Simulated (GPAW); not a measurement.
## Property calculation of SiPH5

System: SiPH5, SMILES [SiH3]P.
Method: PBE/dzp, scalar-relativistic datasets (GPAW 26.7.0).

The geometry comes from this level: GFN2-xTB.

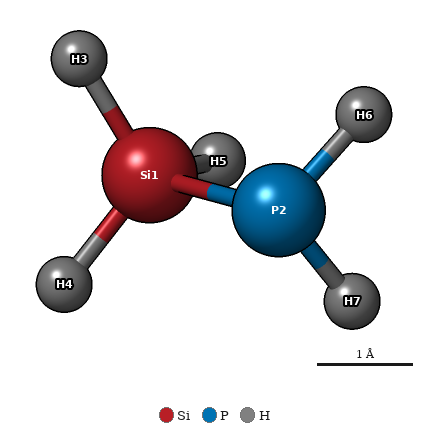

Figure 1. The structure as given in the input (ball-and-stick view, seen at a tilt; atoms are numbered from 1 in the order of the input).

**Input file (run.py)**
```python
import numpy as np
from ase import Atoms
from ase.units import Debye
from gpaw import GPAW

# Atomic positions
atoms = Atoms(['Si', 'P', 'H', 'H', 'H', 'H', 'H'],
    positions=[[ -0.640830,  -0.361550,  -0.395920],
               [  1.061310,  -0.009120,   1.007680],
               [ -1.825500,  -0.602940,   0.426340],
               [ -0.298920,  -1.544330,  -1.184630],
               [ -0.890510,   0.768910,  -1.293660],
               [  0.664680,   1.260240,   1.387120],
               [  1.929760,   0.488790,   0.053060]])
atoms.center(vacuum=4.5)

# Ground state
calculator = GPAW(mode='lcao', basis='dzp', xc='PBE', h=0.18, maxiter=150, txt='-')
atoms.calc = calculator

energy = atoms.get_potential_energy()
print(f'Energy: {energy:.5f} eV')
forces = atoms.get_forces()
print('Forces (eV/Ang)')
for symbol, f in zip(atoms.symbols, forces):
    print(f'{symbol:2} {f[0]:9.4f} {f[1]:9.4f} {f[2]:9.4f}')
dipole = atoms.get_dipole_moment() / Debye
print(f'Dipole = {np.linalg.norm(dipole):.3f} D')
homo, lumo = calculator.get_homo_lumo()
print(f'HOMO = {homo:.3f} eV')
print(f'LUMO: {lumo:.3f} eV')
print(f'Gap: {lumo - homo:.3f} eV')
```

Launched with:
```bash
python3 run.py
```

**The program's output**
```
__  _  _
 | _ |_)|_||  |
 |__||  | ||/\| - 26.7.0

units:  Angstrom and eV
cores:  1
OpenMP: False

Versions:
  Python: 3.12.14
  ASE:    3.29.0
  Numpy:  2.5.5
  Scipy:  1.18.1
  Libxc:  7.0.0

        _gpaw.cpython-312-aarch64-linux-gnu.so

Input parameters:
  mode=LCAO(),
  basis={'default': 'dzp'},
  h=0.18,
  maxiter=150,
  xc=XC(name='PBE')
        .------------------------------.
       /|                              |
      / |                              |
     /  |                              |
    /   |                              |
   /    |                              |
  /     |                              |
 *      |                              |
 |      |             H                |
 |      |              P               |
 |      |      H         H             |
 |      |         Si                   |
 |      |         H                    |
 |      |         H                    |
 |      .------------------------------.
 |     /                              /
 |    /                              /
 |   /                              /
 |  /                              /
 | /                              /
 |/                              /
 *------------------------------*

Atoms  # Å, Bohr magnetons
|   | symbol |        x |        y |        z |    initial magnetic moments |
|---|--------|----------|----------|----------|-----------------------------|
| 0 |     Si | 5.684670 | 5.682780 | 5.397740 | ( 0.0000,  0.0000,  0.0000) |
| 1 |      P | 7.386810 | 6.035210 | 6.801340 | ( 0.0000,  0.0000,  0.0000) |
| 2 |      H | 4.500000 | 5.441390 | 6.220000 | ( 0.0000,  0.0000,  0.0000) |
| 3 |      H | 6.026580 | 4.500000 | 4.609030 | ( 0.0000,  0.0000,  0.0000) |
| 4 |      H | 5.434990 | 6.813240 | 4.500000 | ( 0.0000,  0.0000,  0.0000) |
| 5 |      H | 6.990180 | 7.304570 | 7.180780 | ( 0.0000,  0.0000,  0.0000) |
| 6 |      H | 8.255260 | 6.533120 | 5.846720 | ( 0.0000,  0.0000,  0.0000) |

Unit cell  # Å
| periodic |         x |         y |         z |   lengths |    angles |
|----------|-----------|-----------|-----------|-----------|-----------|
|       no | 12.755260 |  0.000000 |  0.000000 | 12.755260 | 90.000000 |
|       no |  0.000000 | 11.804570 |  0.000000 | 11.804570 | 90.000000 |
|       no |  0.000000 |  0.000000 | 11.680780 | 11.680780 | 90.000000 |

Number of symmetries: 1
Symmetry operations  # r_c * U_cc + t_c -> r_c
|   | kind |            matrix            |
|---|------|------------------------------|
| 0 |  E   |  1, 0, 0,  0, 1, 0,  0, 0, 1 |

BZ-sampling:
  Number of BZ points: 1
  Number of IBZ points: 1

  Monkhorst-Pack size: [1, 1, 1]
  Monkhorst-Pack shift: [0, 0, 0]

K-points  # in reciprocal-cell coordinates
|   |                                coordinates |     weight |
|---|--------------------------------------------|------------|
| 0 | (  0.00000000,   0.00000000,   0.00000000) | 1.00000000 |

basis functions: 51
Spin-components: 1 (collinear spins)
Bands:           13
Projectors:      25
Spin-degeneracy: 2
Datatype:        <class 'float'>

  Storage: CPU
  Wave functions: 5_304 bytes (5_304 per core)

Parallelization:
  kpt:    1
  domain: 1
  band:   1

Density:
  Valence electrons: 14.0
  Components: 1
  Grid points: [72 64 64]
  Charge: 0.0  # |e|

Potential:
  Grid points: [72 64 64]

species:
  Si:
    name:    Silicon
    Z:       14.0
    valence: 4
    core:    10
    charge:  0.0  # [|e|]
    file:    Si.PBE.gz
    compensation charges:
      type: gauss
      rc: 0.33  # [Å]
      lmax: 2
    cutoffs:
      filter: 1.86  # [Å]
      core: 2.06  # [Å]
    projectors
    | kind |    occ | energy [eV] | rcut [Å] |
    |------|--------|-------------|----------|
    |   3s |  2.000 |     -10.812 |    1.058 |
    |   3p |  2.000 |      -4.081 |    1.058 |
    |    s |        |      16.399 |    1.058 |
    |    p |        |      23.130 |    1.058 |
    |    d |        |       0.000 |    1.058 |

    LCAO basis set for Si:
      Name: dzp
      File: Si.dzp.basis.gz
      Number of radial functions: 5
      Number of spherical harmonics: 13
        l=0, rc=6.8594 Bohr: 3s-sz confined orbital
        l=1, rc=9.0625 Bohr: 3p-sz confined orbital
        l=0, rc=3.8906 Bohr: 3s-dz split-valence wave
        l=1, rc=5.2344 Bohr: 3p-dz split-valence wave
        l=2, rc=9.0625 Bohr: d-type Gaussian polarization
      Number of RI-basis functions 0

  P:
    name:    Phosphorus
    Z:       15.0
    valence: 5
    core:    10
    charge:  0.0  # [|e|]
    file:    P.PBE.gz
    compensation charges:
      type: gauss
      rc: 0.30  # [Å]
      lmax: 2
    cutoffs:
      filter: 1.69  # [Å]
      core: 1.81  # [Å]
    projectors
    | kind |    occ | energy [eV] | rcut [Å] |
    |------|--------|-------------|----------|
    |   3s |  2.000 |     -13.968 |    0.953 |
    |   3p |  3.000 |      -5.506 |    0.953 |
    |    s |        |      13.244 |    0.953 |
    |    p |        |      21.705 |    0.953 |
    |    d |        |       0.000 |    0.953 |

    LCAO basis set for P:
      Name: dzp
      File: P.dzp.basis.gz
      Number of radial functions: 5
      Number of spherical harmonics: 13
        l=0, rc=6.0938 Bohr: 3s-sz confined orbital
        l=1, rc=7.7031 Bohr: 3p-sz confined orbital
        l=0, rc=3.4375 Bohr: 3s-dz split-valence wave
        l=1, rc=4.4688 Bohr: 3p-dz split-valence wave
        l=2, rc=7.7031 Bohr: d-type Gaussian polarization
      Number of RI-basis functions 0

  H:
    name:    Hydrogen
    Z:       1.0
    valence: 1
    core:    0
    charge:  0.0  # [|e|]
    file:    H.PBE.gz
    compensation charges:
      type: gauss
      rc: 0.15  # [Å]
      lmax: 2
    cutoffs:
      filter: 0.85  # [Å]
      core: 0.53  # [Å]
    projectors
    | kind |    occ | energy [eV] | rcut [Å] |
    |------|--------|-------------|----------|
    |   1s |  1.000 |      -6.494 |    0.476 |
    |    s |        |      20.717 |    0.476 |
    |    p |        |       0.000 |    0.476 |

    LCAO basis set for H:
      Name: dzp
      File: H.dzp.basis.gz
      Number of radial functions: 3
      Number of spherical harmonics: 5
        l=0, rc=6.4219 Bohr: 1s-sz confined orbital
        l=0, rc=3.6094 Bohr: 1s-dz split-valence wave
        l=1, rc=6.4219 Bohr: p-type Gaussian polarization
      Number of RI-basis functions 0

Reference energy: -17251.708720  # eV

eigensolver:
  <gpaw.new.lcao.eigensolver.LCAOEigensolver object at 0xf94162f66060>
density mixing:
  MSR1-Mixer
  Pratt-step length: 0.05
  Maximum mixing coefficient: 0.75
  Old densities: 10
  SVD Regularization: 0.005
  Good broyden scale: 1.0
  Trust region scale: 1.0
  Backstep threshold: 4.0
  History deletion threshold: 6.0
  Fourier metric: weight=20.0, sigma=0.015

occupation numbers:
  # Zero width

FastPoissonSolver using
    Stencil: 6*3+1=19 point O(h^6) finite-difference Laplacian
    FFT axes: []
    FST axes: [np.int64(1), np.int64(2), np.int64(0)]

xc functional:
  name: PBE with 2 nearest neighbor stencil
interpolation: tri-quintic # 5. degree polynomial

        .------------------------------.
       /|                              |
      / |                              |
     /  |                              |
    /   |                              |
   /    |                              |
  /     |                              |
 *      |                              |
 |      |             H                |
 |      |              P               |
 |      |      H         H             |
 |      |         Si                   |
 |      |         H                    |
 |      |         H                    |
 |      .------------------------------.
 |     /                              /
 |    /                              /
 |   /                              /
 |  /                              /
 | /                              /
 |/                              /
 *------------------------------*

Atoms  # Å, Bohr magnetons
|   | symbol |        x |        y |        z |    initial magnetic moments |
|---|--------|----------|----------|----------|-----------------------------|
| 0 |     Si | 5.684670 | 5.682780 | 5.397740 | ( 0.0000,  0.0000,  0.0000) |
| 1 |      P | 7.386810 | 6.035210 | 6.801340 | ( 0.0000,  0.0000,  0.0000) |
| 2 |      H | 4.500000 | 5.441390 | 6.220000 | ( 0.0000,  0.0000,  0.0000) |
| 3 |      H | 6.026580 | 4.500000 | 4.609030 | ( 0.0000,  0.0000,  0.0000) |
| 4 |      H | 5.434990 | 6.813240 | 4.500000 | ( 0.0000,  0.0000,  0.0000) |
| 5 |      H | 6.990180 | 7.304570 | 7.180780 | ( 0.0000,  0.0000,  0.0000) |
| 6 |      H | 8.255260 | 6.533120 | 5.846720 | ( 0.0000,  0.0000,  0.0000) |

Unit cell  # Å
| periodic |         x |         y |         z |   lengths |    angles |
|----------|-----------|-----------|-----------|-----------|-----------|
|       no | 12.755260 |  0.000000 |  0.000000 | 12.755260 | 90.000000 |
|       no |  0.000000 | 11.804570 |  0.000000 | 11.804570 | 90.000000 |
|       no |  0.000000 |  0.000000 | 11.680780 | 11.680780 | 90.000000 |

Number of symmetries: 1
Symmetry operations  # r_c * U_cc + t_c -> r_c
|   | kind |            matrix            |
|---|------|------------------------------|
| 0 |  E   |  1, 0, 0,  0, 1, 0,  0, 0, 1 |

BZ-sampling:
  Number of BZ points: 1
  Number of IBZ points: 1

  Monkhorst-Pack size: [1, 1, 1]
  Monkhorst-Pack shift: [0, 0, 0]

K-points  # in reciprocal-cell coordinates
|   |                                coordinates |     weight |
|---|--------------------------------------------|------------|
| 0 | (  0.00000000,   0.00000000,   0.00000000) | 1.00000000 |

basis functions: 51
Spin-components: 1 (collinear spins)
Bands:           13
Projectors:      25
Spin-degeneracy: 2
Datatype:        <class 'float'>

  Storage: CPU
  Wave functions: 5_304 bytes (5_304 per core)

Parallelization:
  kpt:    1
  domain: 1
  band:   1

Density:
  Valence electrons: 14.0
  Components: 1
  Grid points: [72 64 64]
  Charge: 0.0  # |e|

Potential:
  Grid points: [72 64 64]

species:
  Si:
    name:    Silicon
    Z:       14.0
    valence: 4
    core:    10
    charge:  0.0  # [|e|]
    file:    Si.PBE.gz
    compensation charges:
      type: gauss
      rc: 0.33  # [Å]
      lmax: 2
    cutoffs:
      filter: 1.86  # [Å]
      core: 2.06  # [Å]
    projectors
    | kind |    occ | energy [eV] | rcut [Å] |
    |------|--------|-------------|----------|
    |   3s |  2.000 |     -10.812 |    1.058 |
    |   3p |  2.000 |      -4.081 |    1.058 |
    |    s |        |      16.399 |    1.058 |
    |    p |        |      23.130 |    1.058 |
    |    d |        |       0.000 |    1.058 |

    LCAO basis set for Si:
      Name: dzp
      File: Si.dzp.basis.gz
      Number of radial functions: 5
      Number of spherical harmonics: 13
        l=0, rc=6.8594 Bohr: 3s-sz confined orbital
        l=1, rc=9.0625 Bohr: 3p-sz confined orbital
        l=0, rc=3.8906 Bohr: 3s-dz split-valence wave
        l=1, rc=5.2344 Bohr: 3p-dz split-valence wave
        l=2, rc=9.0625 Bohr: d-type Gaussian polarization
      Number of RI-basis functions 0

  P:
    name:    Phosphorus
    Z:       15.0
    valence: 5
    core:    10
    charge:  0.0  # [|e|]
    file:    P.PBE.gz
    compensation charges:
      type: gauss
      rc: 0.30  # [Å]
      lmax: 2
    cutoffs:
      filter: 1.69  # [Å]
      core: 1.81  # [Å]
    projectors
    | kind |    occ | energy [eV] | rcut [Å] |
    |------|--------|-------------|----------|
    |   3s |  2.000 |     -13.968 |    0.953 |
    |   3p |  3.000 |      -5.506 |    0.953 |
    |    s |        |      13.244 |    0.953 |
    |    p |        |      21.705 |    0.953 |
    |    d |        |       0.000 |    0.953 |

    LCAO basis set for P:
      Name: dzp
      File: P.dzp.basis.gz
      Number of radial functions: 5
      Number of spherical harmonics: 13
        l=0, rc=6.0938 Bohr: 3s-sz confined orbital
        l=1, rc=7.7031 Bohr: 3p-sz confined orbital
        l=0, rc=3.4375 Bohr: 3s-dz split-valence wave
        l=1, rc=4.4688 Bohr: 3p-dz split-valence wave
        l=2, rc=7.7031 Bohr: d-type Gaussian polarization
      Number of RI-basis functions 0

  H:
    name:    Hydrogen
    Z:       1.0
    valence: 1
    core:    0
    charge:  0.0  # [|e|]
    file:    H.PBE.gz
    compensation charges:
      type: gauss
      rc: 0.15  # [Å]
      lmax: 2
    cutoffs:
      filter: 0.85  # [Å]
      core: 0.53  # [Å]
    projectors
    | kind |    occ | energy [eV] | rcut [Å] |
    |------|--------|-------------|----------|
    |   1s |  1.000 |      -6.494 |    0.476 |
    |    s |        |      20.717 |    0.476 |
    |    p |        |       0.000 |    0.476 |

    LCAO basis set for H:
      Name: dzp
      File: H.dzp.basis.gz
      Number of radial functions: 3
      Number of spherical harmonics: 5
        l=0, rc=6.4219 Bohr: 1s-sz confined orbital
        l=0, rc=3.6094 Bohr: 1s-dz split-valence wave
        l=1, rc=6.4219 Bohr: p-type Gaussian polarization
      Number of RI-basis functions 0

Reference energy: -17251.708720  # eV

eigensolver:
  <gpaw.new.lcao.eigensolver.LCAOEigensolver object at 0xf9415e339f40>
density mixing:
  MSR1-Mixer
  Pratt-step length: 0.05
  Maximum mixing coefficient: 0.75
  Old densities: 10
  SVD Regularization: 0.005
  Good broyden scale: 1.0
  Trust region scale: 1.0
  Backstep threshold: 4.0
  History deletion threshold: 6.0
  Fourier metric: weight=20.0, sigma=0.015

occupation numbers:
  # Zero width

FastPoissonSolver using
    Stencil: 6*3+1=19 point O(h^6) finite-difference Laplacian
    FFT axes: []
    FST axes: [np.int64(1), np.int64(2), np.int64(0)]

xc functional:
  name: PBE with 2 nearest neighbor stencil
interpolation: tri-quintic # 5. degree polynomial

Initialization done in: 4.568 s

convergence criteria:
- Maximum [total energy] change in last 3 cyles: 0.0005 eV / valence electron
- Maximum integral of absolute [dens]ity change: 0.0001 electrons / valence electron
- Maximum integral of absolute [eigenst]ate change: 4e-08 eV^2 / valence electron
maximum number of iterations: 150

SCF iterations
|iter     |     time |      energy | eigst |  dens |
|---------|----------|-------------|-------|-------|
|iter:   1| 00:00:05 |  -27.746780 |      c|       |
|iter:   2| 00:00:06 |  -27.629005 |      c| -0.65 |
|iter:   3| 00:00:06 |  -26.807515 |      c| -0.67 |
|iter:   4| 00:00:07 |  -26.782867 |      c| -1.31 |
|iter:   5| 00:00:08 |  -26.782973 |      c| -2.10 |
|iter:   6| 00:00:08 |  -26.783000c|      c| -2.60 |
|iter:   7| 00:00:09 |  -26.782999c|      c| -3.31 |
|iter:   8| 00:00:10 |  -26.782999c|      c| -4.12c|

Converged in 8 steps
SCF loop duration: 4.699 s (0.587 s/step)
Energy contributions relative to reference atoms: (reference = -17251.708720)

Energy contributions:
  Kinetic:          32.346781
  Coulomb:         -33.881903
  Zero:             -0.093430
  External:          0.000000
  Xc:              -25.154447
  Entropy:           0.000000
  Spinorbit:         0.000000
  ----------------------------
  Free energy:     -26.782999
  Extrapolated:    -26.782999

dipole moment: (-0.020868, 0.100411, -0.077634)  # |e|*Ang

Fermi level: -3.112
Eigenvalues  # (at kpt = [0.000, 0.000, 0.000])
| band index |      eig [eV] | occ [0-2] |
|------------|---------------|-----------|
|          0 |       -16.139 |     2.000 |
|          1 |       -13.004 |     2.000 |
|          2 |        -9.695 |     2.000 |
|          3 |        -8.827 |     2.000 |
|          4 |        -8.419 |     2.000 |
|          5 |        -7.900 |     2.000 |
|          6 |        -6.222 |     2.000 |
|          7 |        -0.002 |     0.000 |
|          8 |         0.268 |     0.000 |
|          9 |         0.583 |     0.000 |
|         10 |         1.095 |     0.000 |
|         11 |         1.114 |     0.000 |
|         12 |         2.378 |     0.000 |

Gap: 6.220 eV
Transition (v -> c):
  (s=0, k=0, n=6, [0.00, 0.00, 0.00]) -> (s=0, k=0, n=7, [0.00, 0.00, 0.00])
No difference between direct/indirect transitions
vacuum-level: 0.000  # V
Energy: -26.78300 eV

Forces  # eV/Ang
|        x |        y |        z |
|----------|----------|----------|
|  0.38946 |  0.33321 |  0.16325 |  # Si   0
|  0.06743 | -1.69882 |  1.05107 |  # P    1
| -0.67184 | -0.19480 |  0.38508 |  # H    2
|  0.08866 | -0.66375 | -0.42703 |  # H    3
| -0.20932 |  0.52783 | -0.51404 |  # H    4
| -0.49712 |  1.26207 |  0.37170 |  # H    5
|  0.83290 |  0.43331 | -1.02793 |  # H    6

Force computation time: 0.258  # s
Forces (eV/Ang)
Si    0.3895    0.3332    0.1632
P     0.0674   -1.6988    1.0511
H    -0.6718   -0.1948    0.3851
H     0.0887   -0.6638   -0.4270
H    -0.2093    0.5278   -0.5140
H    -0.4971    1.2621    0.3717
H     0.8329    0.4333   -1.0279
Dipole = 0.618 D
HOMO = -6.222 eV
LUMO: -0.002 eV
Gap: 6.220 eV
```

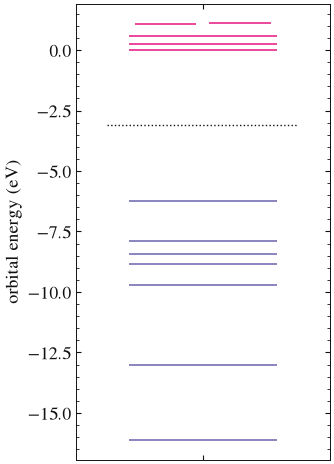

Figure 2. Orbital energies near the frontier; the dotted line parts filled from empty levels, and levels within 0.02 eV of each other stand side by side. Highest filled −6.22 eV, lowest empty 0.00 eV, 6.22 eV apart.

**Results in brief**

```csv
quantity,value
outcome,converged
energy relative to the program's reference atoms,−26.7830 eV
basis functions,51
largest force,1.999 eV/Å
HOMO,−6.22 eV
LUMO,0.00 eV
dipole moment,0.62 D
hardware,"1 thread of Arm Neoverse V1, 24 GiB of memory available, shared host"
wall time,10 s
peak memory,0.69 GiB
```
